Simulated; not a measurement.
## AlNi₂: single-point calculation

The run: single-point calculation of AlNi₂ (6 atoms in the cell). Method and program: DFT, PBE, plane waves, PAW, spin-polarised.

The structure was made by a generator, so it may or may not be a known phase. Figures and captions count atoms from 1; the log counts them from 0 in places.

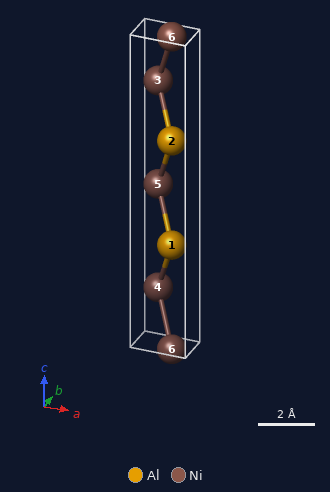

The structure (ball-and-stick view of the cell of the calculation, seen slightly off an axis; atoms are numbered from 1 in the order of the input). Near neighbours in the crystal (not all of them lie inside the picture): Al has 6 Al at 2.67 Å and 6 Ni at 2.46 to 2.48 Å; Ni has 3 Al at 2.46 Å and 9 Ni at 2.50 to 2.67 Å; Ni has 6 Al at 2.48 Å and 6 Ni at 2.67 Å; Ni has 12 Ni at 2.50 to 2.67 Å.

Input file
```yaml
crystal:
  lattice:
    - [2.6694566823, 3.0e-09, 0.0]
    - [-1.3347283438, 2.3118172997, 0.0]
    - [0.0, 0.0, 11.6565226874]
  atoms:
    - { symbol: Al, position: [0.6666666667, 0.3333333333, 0.3332650695] }
    - { symbol: Al, position: [0.6666666667, 0.3333333333, 0.6667349305] }
    - { symbol: Ni, position: [0.3333333333, 0.6666666667, 0.8308645868], spin: -0.33 }
    - { symbol: Ni, position: [0.3333333333, 0.6666666667, 0.1691354132], spin: -0.33 }
    - { symbol: Ni, position: [0.3333333333, 0.6666666667, 0.5] }
    - { symbol: Ni, position: [0.6666666667, 0.3333333333, 0.0], spin: -0.58 }
basis:
  ecutwfc: 420
  xc_grid: 3
kpoints:
  mp_grid: { grid: [18, 18, 4], shift: [0.5, 0.5, 0.5] }
hamiltonian:
  xc: pbe
scf:
  occupations: { method: gaussian, width: 0.1 }
output:
  forces: true
  eigenvalues: true
  stress: true
magnetization:
  spin_polarized: true
```

Run on 1 thread of Arm Neoverse V1, 24 GiB of memory available, shared host.

Run as:
```bash
dft run input.yaml --threads 1 --pin off --max-ram 2560MiB --backend cpu --events-out ev --progress --plain --runs-dir out
```

The program's output
```
Warning: crystal.symmetry: narrowed to the stabiliser of the k-point mesh — unitary ops 12 → 4; excluded 8 operations that carry a point of the 18×18×4 mesh (shift [0.5, 0.5, 0.5]) off the mesh (the run samples exactly the mesh kpoints.mp_grid names, as under crystal.symmetry.detect: false, and its converged state has the mesh's symmetry, not the crystal's; ε∞, the Born charges and the force constants of a linear response (`dielectric:` by the response, `phonons.method: dfpt`) are averaged over those of the crystal's operations that the state keeps within a tolerance, where `mesh_tensors`, `unaveraged_element` or `gamma_mean_max_change_ev_ang2` stands beside them; a row that `dielectric.field_direction` solves alone is averaged likewise, with nothing beside; a Γ-centred mesh of equal divisions is mapped onto itself by every operation and keeps the whole group, as does a half-shifted one under kpoints.further_shifts: images)
Engine: dft, aarch64-unknown-linux-gnu
Pseudopotentials: kind: paw
Pseudopotential: Al, paw, valence charge 3, recommended cutoff 420 eV (normal), Al.paw
Pseudopotential: Ni, paw, valence charge 18, recommended cutoff 420 eV (normal), Ni.paw
Functional definition: PBE
  parameter kappa = 0.804
  parameter beta = 0.06672455060314922
  exchange = pbe_x(kappa = kappa, mu = beta*pi^2/3)
  correlation = pbe_c(beta = beta)
Crystal: 6 atoms, lattice volume = 71.936 Å³
Basis set: ecut = 420 eV, 1425 PW (Γ), exchange–correlation on 54×54×240 points (27 copies of the dense FFT grid, shifted against one another)
Bands: 48, of which v1, the nominal top of the filled ones, is band 39 counted from 1 (38 counted from 0)
Symmetry: 4 space group operations
k-points: 180 of 1296 (time reversal used)
Non-local potential: Al, projectors of the file, l = 0: 2, l = 1: 2, l = 2: 1
Non-local potential: Ni, projectors of the file, l = 0: 3, l = 1: 2, l = 2: 3, l = 3: 1
PAW form: soft (Blöchl's): semilocal exchange-correlation on the pseudo side does not see the compensation charge
PAW one-centre angular grid: Al, 110 points (default); XC on 64 Gauss nodes
PAW one-centre angular grid: Ni, 590 points (default); XC on 64 Gauss nodes
Initial density: superposition of atomic densities (chi_scale 0.1, normalization cell)
Starting moments: Σ|m| = 1.24 μB on 3 of 6 sites
Initial wavefunctions: pseudopotential atomic-orbital guess
Functional: x = pbe(κ = 0.804, μ = 0.2195149727645171), c = pbe(β = 0.06672455060314922)
SCF iter   1: F=—  HF=-24431.333974 eV  |F-HF|=—  |Δ(HF+E_count)|=         —  Δρ=5.95e-2 (↑5.95e-2 ↓2.58e-2)  dr2=3.59e0  dr2_m=8.78e-1  M=-1.891 μB ∫|m|=2.061 μB  β_m=0.30  ethr=3.10e-3  ⟨swp⟩=6.0  Hψ=59075  notcnv=0  defer=107
Mixer restart at iter 1: flushing history
preconditioner: auto → Kerker (q_TF=auto, 2.765 Å⁻¹)  [metal: Δε(μ)=0.002 eV  Ē_g=6.537 eV  σ=0.100 eV  W_gap=0.01  n_scr=16 (ndim 8)  ℏωp=29.7 eV  f_vac=0.000  D(μ)=8.39/eV (n_scr^D=94)]
spin=Collinear: Kerker preconditioning applied to the charge; magnetization (m = ρ↑ − ρ↓) channel mixes plain (no charge-response kernel on spin).
SCF iter   2: F=—  HF=-24431.398420 eV  |F-HF|=—  |Δ(HF+E_count)|=   6.44e-2  Δρ=2.68e-2 (↑1.92e-2 ↓2.68e-2)  dr2=1.02e0  dr2_m=1.48e-1  M=-1.544 μB ∫|m|=1.725 μB  β_m=0.33  ethr=3.10e-3  ⟨swp⟩=2.5  Hψ=25872  notcnv=0  defer=894
SCF iter   3: F=—  HF=-24433.073861 eV  |F-HF|=—  |Δ(HF+E_count)|=    1.68e0  Δρ=1.68e-2 (↑1.56e-2 ↓1.68e-2)  dr2=7.09e-1  dr2_m=2.80e-2  M=-1.384 μB ∫|m|=1.580 μB  β_m=0.67  ethr=1.31e-3  ⟨swp⟩=2.5  Hψ=23251  notcnv=0  defer=894
SCF iter   4: F=—  HF=-24435.276608 eV  |F-HF|=—  |Δ(HF+E_count)|=    2.20e0  Δρ=3.76e-2 (↑3.76e-2 ↓1.24e-2)  dr2=1.56e0  dr2_m=1.81e-1  M=-0.845 μB ∫|m|=1.065 μB  β_m=0.28  ethr=9.09e-4  ⟨swp⟩=2.3  Hψ=25091  notcnv=0  defer=905  recentre
SCF iter   5: F=—  HF=-24434.547475 eV  |F-HF|=—  |Δ(HF+E_count)|=   7.29e-1  Δρ=9.94e-3 (↑9.94e-3 ↓7.69e-3)  dr2=2.91e-1  dr2_m=1.24e-2  M=-1.165 μB ∫|m|=1.362 μB  β_m=0.52  ethr=9.09e-4  ⟨swp⟩=2.0  Hψ=20436  notcnv=0  defer=926
SCF iter   6: F=—  HF=-24435.344088 eV  |F-HF|=—  |Δ(HF+E_count)|=   7.97e-1  Δρ=5.06e-3 (↑5.06e-3 ↓2.97e-3)  dr2=5.35e-2  dr2_m=1.51e-3  M=-0.763 μB ∫|m|=0.927 μB  β_m=0.56  ethr=3.73e-4  ⟨swp⟩=2.4  Hψ=29187  notcnv=0  defer=923
SCF iter   7: F=—  HF=-24435.369182 eV  |F-HF|=—  |Δ(HF+E_count)|=   2.51e-2  Δρ=3.14e-3 (↑2.41e-3 ↓3.14e-3)  dr2=2.07e-2  dr2_m=3.80e-4  M=-0.697 μB ∫|m|=0.853 μB  β_m=0.51  ethr=6.86e-5  ⟨swp⟩=2.1  Hψ=27939  notcnv=0  defer=928
SCF iter   8: F=—  HF=-24435.366997 eV  |F-HF|=—  |Δ(HF+E_count)|=   2.18e-3  Δρ=1.52e-3 (↑1.52e-3 ↓1.09e-3)  dr2=4.71e-3  dr2_m=7.32e-4  M=-0.696 μB ∫|m|=0.852 μB  β_m=0.75  ethr=2.66e-5  ⟨swp⟩=2.0  Hψ=25542  notcnv=0  defer=928
SCF iter   9: F=—  HF=-24435.365881 eV  |F-HF|=—  |Δ(HF+E_count)|=   1.12e-3  Δρ=8.43e-4 (↑8.43e-4 ↓3.60e-4)  dr2=4.16e-4  dr2_m=1.39e-4  M=-0.721 μB ∫|m|=0.883 μB  β_m=0.85  ethr=6.04e-6  ⟨swp⟩=1.9  Hψ=22694  notcnv=0  defer=928
SCF iter  10: F=—  HF=-24435.366307 eV  |F-HF|=—  |Δ(HF+E_count)|=   4.27e-4  Δρ=8.66e-4 (↑8.66e-4 ↓7.62e-4)  dr2=1.24e-3  dr2_m=1.39e-5  M=-0.724 μB ∫|m|=0.887 μB  β_m=0.85  ethr=5.34e-7  ⟨swp⟩=2.0  Hψ=23814  notcnv=0  defer=928
SCF iter  11: F=—  HF=-24435.366437 eV  |F-HF|=—  |Δ(HF+E_count)|=   1.29e-4  Δρ=4.08e-4 (↑4.08e-4 ↓1.49e-4)  dr2=1.64e-4  dr2_m=1.65e-5  M=-0.730 μB ∫|m|=0.894 μB  β_m=0.92  ethr=5.34e-7  ⟨swp⟩=2.0  Hψ=28594  notcnv=0  defer=928
SCF iter  12: F=—  HF=-24435.366447 eV  |F-HF|=—  |Δ(HF+E_count)|=   1.01e-5  Δρ=7.00e-4 (↑7.00e-4 ↓2.33e-4)  dr2=5.79e-4  dr2_m=5.08e-5  M=-0.730 μB ∫|m|=0.895 μB  β_m=0.73  ethr=2.11e-7  ⟨swp⟩=2.0  Hψ=30981  notcnv=0  defer=928  recentre
SCF iter  13: F=—  HF=-24435.366437 eV  |F-HF|=—  |Δ(HF+E_count)|=   1.01e-5  Δρ=1.04e-4 (↑1.04e-4 ↓9.59e-5)  dr2=3.12e-5  dr2_m=2.34e-7  M=-0.729 μB ∫|m|=0.894 μB  β_m=0.81  ethr=2.11e-7  ⟨swp⟩=2.0  Hψ=26222  notcnv=0  defer=928
SCF iter  14: F=—  HF=-24435.366432 eV  |F-HF|=—  |Δ(HF+E_count)|=   4.46e-6  Δρ=5.41e-5 (↑5.41e-5 ↓3.39e-5)  dr2=5.74e-6  dr2_m=2.19e-7  M=-0.730 μB ∫|m|=0.895 μB  β_m=0.64  ethr=4.01e-8  ⟨swp⟩=2.2  Hψ=21241  notcnv=0  defer=928
SCF iter  15: F=—  HF=-24435.366432 eV  |F-HF|=—  |Δ(HF+E_count)|=   4.24e-7  Δρ=2.26e-5 (↑2.26e-5 ↓5.28e-6)  dr2=5.69e-7  dr2_m=7.62e-8  M=-0.731 μB ∫|m|=0.896 μB  β_m=0.82  ethr=7.36e-9  ⟨swp⟩=2.0  Hψ=20701  notcnv=0  defer=928
SCF iter  16: F=—  HF=-24435.366432 eV  |F-HF|=—  |Δ(HF+E_count)|=   1.11e-7  Δρ=2.92e-5 (↑2.92e-5 ↓6.08e-6)  dr2=9.18e-7  dr2_m=1.28e-7  M=-0.731 μB ∫|m|=0.896 μB  β_m=0.82  ethr=7.30e-10  ⟨swp⟩=1.3  Hψ=17886  notcnv=0  defer=928
SCF iter  17: F=—  HF=-24435.366432 eV  |F-HF|=—  |Δ(HF+E_count)|=   1.11e-8  Δρ=1.34e-5 (↑1.34e-5 ↓8.28e-6)  dr2=3.56e-7  dr2_m=1.26e-8  M=-0.731 μB ∫|m|=0.896 μB  β_m=0.70  ethr=7.30e-10  ⟨swp⟩=2.1  Hψ=22199  notcnv=0  defer=928
SCF iter  18: F=—  HF=-24435.366432 eV  |F-HF|=—  |Δ(HF+E_count)|=   2.10e-8  Δρ=2.66e-6 (↑2.66e-6 ↓2.08e-6)  dr2=1.79e-8  dr2_m=1.41e-10  M=-0.731 μB ∫|m|=0.896 μB  β_m=0.85  ethr=4.56e-10  ⟨swp⟩=2.0  Hψ=20661  notcnv=0  defer=928
SCF iter  19: F=-24435.366432 eV  HF=-24435.366432 eV  |F-HF|=4.36e-8  |Δ(HF+E_count)|=   2.16e-9  Δρ=3.52e-6 (↑3.52e-6 ↓2.43e-6)  dr2=4.38e-8  dr2_m=4.64e-10  M=-0.731 μB ∫|m|=0.896 μB  ethr=2.29e-11  ⟨swp⟩=8.1  Hψ=67716  notcnv=0
SCF 1 converged in 19 iterations: F = -24435.366432 eV  dr2 = 4.38e-8
  greatest PAW one-centre occupation: 1.001 electrons in one spin orbital (limit 2), on the Ni atom at site 5 (counted from 0), in its partial waves of l = 1
```

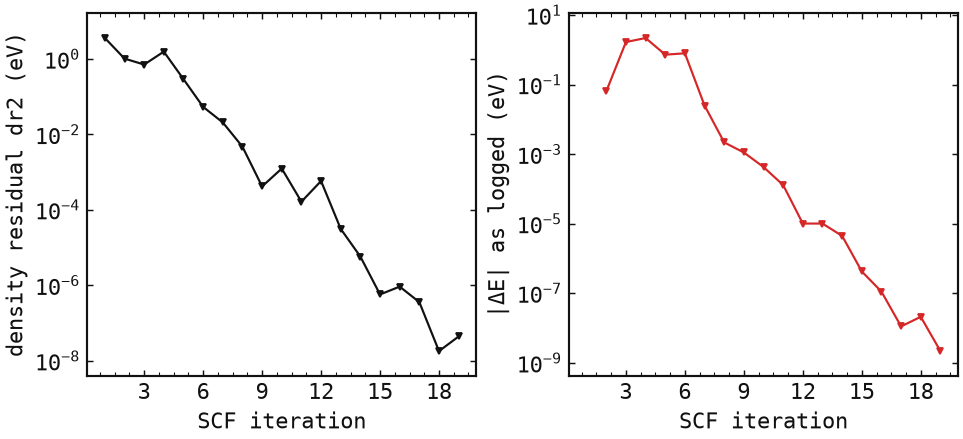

Convergence of the self-consistent field: density residual dr2 and size of the energy change against the SCF iteration. The residual falls unevenly and jumps up by a factor of two or more 4 times on the way down.

```
SCF converged after 19 iterations
Magnetization: -0.7308 μB (38.6346 up, 39.3654 down)
Absolute magnetization: 0.8970 μB (∫|ρ↑−ρ↓|, with the PAW one-centre terms)
Spin contamination: 0.0416 ħ² per cell (⟨S²⟩ above its minimum at these occupations)
Per-site moments (μB) at R_I (Å): [(0.0011141499705457913, 1.013407209672848), (0.0011141499705459772, 1.013407209672848), (-0.13699781253597332, 1.013407209672848), (-0.13699781253597343, 1.013407209672848), (0.009792532175991337, 1.0231927301606347), (-0.520060929473491, 1.0322614996054327)]
Free energy (F): -24435.366432 eV
Harris-Foulkes:  -24435.366432 eV  (|F-HF|=4.36e-8)
Internal energy: -24435.330846 eV  (E = F + TS)
E sigma→0 (E₀):  -24435.348639 eV
Entropy (-TS):   -0.035586 eV (-5.931 meV/atom)
Fermi energy:    14.468097 eV
--- Per-component energies (eV) ---
  E_band       = -1330.340091
  E_kinetic    = 1182.945174
  E_local      = -20502.667909  (includes V_loc(G=0)·N_el)
  E_nonlocal   = 2570.050882
  E_hartree    = 9020.176258
  E_xc         = -420.229899
  E_vxc        = -497.240286  (∫ρ·V_xc dr)
  E_paw        = -7462.087124  (= ΣΔE_a)
  E_vpaw       = -2123.769914  (= ΣTr[D̂ρ^β])
  E_aug_tail   = 0.002105  (compensation charges beyond the density's cutoff)
  E_ewald      = -8823.520332
  E_smearing   = -0.035586  (= −TS)
  E_closure    = -0.000000  (closes the sum)
  Σ components = -24435.366432   (vs F -24435.366432, Δ=0.00e0)
--- Forces (eV/Å), atoms counted from 1 ---
  atom   1  Al    -0.00000407     0.00000235     0.00040378
  atom   2  Al    -0.00000407     0.00000235    -0.00040378
  atom   3  Ni     0.00030206    -0.00017439     0.00005150
  atom   4  Ni     0.00030206    -0.00017439    -0.00005150
  atom   5  Ni    -0.00050339     0.00029063    -0.00000000
  atom   6  Ni    -0.00009274     0.00005354    -0.00000000
  max |Σ_I F_I| component: 1.53e-7 eV/Å
--- Stress (GPa, compression-positive) ---
       -0.052180       0.010183       0.000000
        0.010183      -0.040422       0.000000
        0.000000       0.000000       0.042656
  P = ⅓ Tr σ = -0.0166 GPa (-0.166 kbar)
--- Band table (eV; the first three rows and the last of 360) ---
  k-point 0 ↑: bands = ["-88.6776", "-88.3990", "-88.3986", "-88.0931", "-49.2949", "-48.9375", "-48.9364", "-48.9208", "-48.9099", "-48.7089", "-48.7084", "-48.7082", "-48.7075", "-48.5107", "-48.4425", "-48.4417", "3.6343", "4.4303", "6.6836", "8.4589", "9.2848", "10.7383", "12.0877", "12.3597", "12.7071", "12.7576", "12.7813", "12.8277", "12.8479", "12.8909", "13.0292", "13.1038", "13.1719", "13.1759", "13.2273", "13.2907", "13.3606", "13.7103", "13.8775", "13.9015", "14.3215", "14.5696", "18.2302", "22.1052", "25.0265", "27.3429", "27.7569", "27.8229"]
  k-point 1 ↑: bands = ["-88.6776", "-88.3990", "-88.3986", "-88.0931", "-49.2949", "-48.9375", "-48.9364", "-48.9208", "-48.9099", "-48.7089", "-48.7084", "-48.7082", "-48.7075", "-48.5107", "-48.4425", "-48.4417", "3.6542", "4.3746", "7.0513", "7.6885", "10.0156", "10.5402", "12.1419", "12.3261", "12.7070", "12.7575", "12.7781", "12.8279", "12.8528", "12.8908", "13.0268", "13.1020", "13.1787", "13.1953", "13.2273", "13.2767", "13.3587", "13.4958", "13.8780", "13.9121", "14.3213", "14.4698", "18.9873", "20.9381", "26.2370", "27.3457", "27.7604", "27.8193"]
  k-point 2 ↑: bands = ["-88.6770", "-88.3984", "-88.3980", "-88.0925", "-49.2942", "-48.9432", "-48.9378", "-48.9194", "-48.9095", "-48.7147", "-48.7146", "-48.7097", "-48.7089", "-48.5102", "-48.4479", "-48.4431", "3.8477", "4.6326", "6.9086", "8.6527", "9.4604", "10.8608", "12.0823", "12.2877", "12.6322", "12.6747", "12.7731", "12.8440", "12.8864", "12.9513", "12.9632", "13.0086", "13.1475", "13.1684", "13.2098", "13.2518", "13.3329", "13.6953", "13.8882", "13.9867", "14.3336", "15.0855", "18.3425", "22.2817", "25.0854", "25.5077", "25.9865", "26.7931"]
  k-point 179 ↓: bands = ["-88.7215", "-88.6567", "-88.5631", "-88.5630", "-49.2644", "-49.1703", "-49.1255", "-49.1007", "-49.0763", "-49.0702", "-49.0048", "-48.9474", "-48.9395", "-48.9307", "-48.8839", "-48.8821", "8.9786", "9.3892", "10.1799", "10.2641", "10.7116", "10.8468", "11.2785", "11.5053", "11.5640", "11.7130", "12.3353", "12.4802", "12.5641", "12.8459", "12.9469", "13.0772", "13.3389", "13.8651", "13.9429", "14.0689", "14.1637", "14.1810", "14.1861", "14.5721", "14.9616", "16.1926", "17.3884", "17.6836", "18.3903", "19.2988", "21.3400", "21.9176"]
```

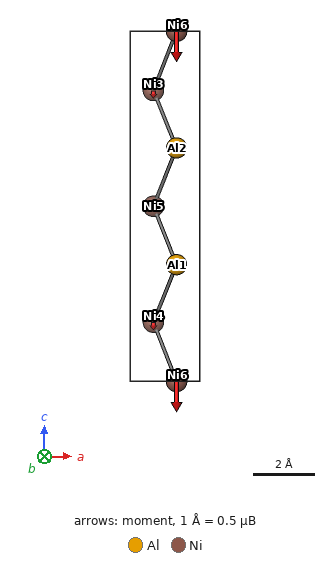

Magnetic moments of the sites as red arrows (ball-and-stick view of the cell of the calculation, along the b axis; atoms are numbered from 1 in the order of the input); small moments hardly show. The run is collinear, so the axis drawn is arbitrary. Site moments: Ni6 (−0.52 μB); Ni3, Ni4 (−0.14 μB). They are counted near the atoms and needn't add up to the moment of the cell.

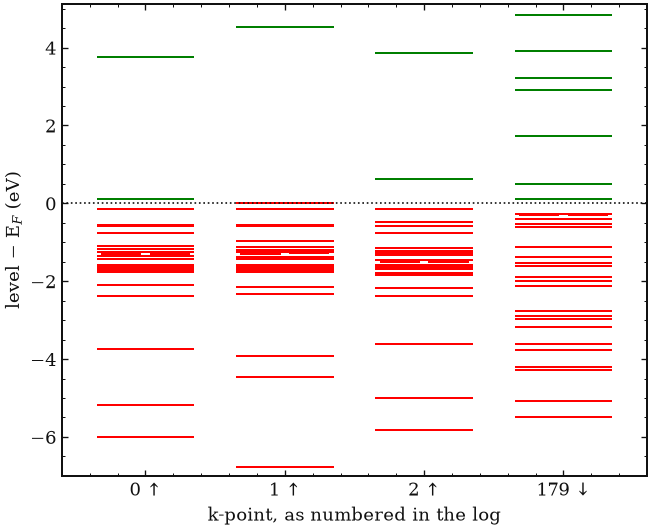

Kohn–Sham levels near the Fermi level (dotted) at the few k-points that the log prints; levels within 0.02 eV of each other stand side by side. The system is metallic on the full mesh.

Results in brief

```tsv
quantity	value
outcome	converged
space group (tolerance 0.01 Å)	P-6m2 (187)
electrons treated	78
free energy	−24435.3664 eV
Fermi energy	14.468 eV
gap on the k-point mesh	none (metallic)
net moment of the cell	−0.73 μB
integrated absolute moment	0.90 μB
pressure	−0.02 GPa
largest force (length of the vector)	0.001 eV/Å
wall time	4.1 min
peak memory	1 GiB
```

Remarks

Settings chosen away from the usual ones: kpoints.mp_grid.shift set to [0.5, 0.5, 0.5]; basis.xc_grid set to 3. Warnings of the run: the k-point mesh lowers the symmetry that the run can use.
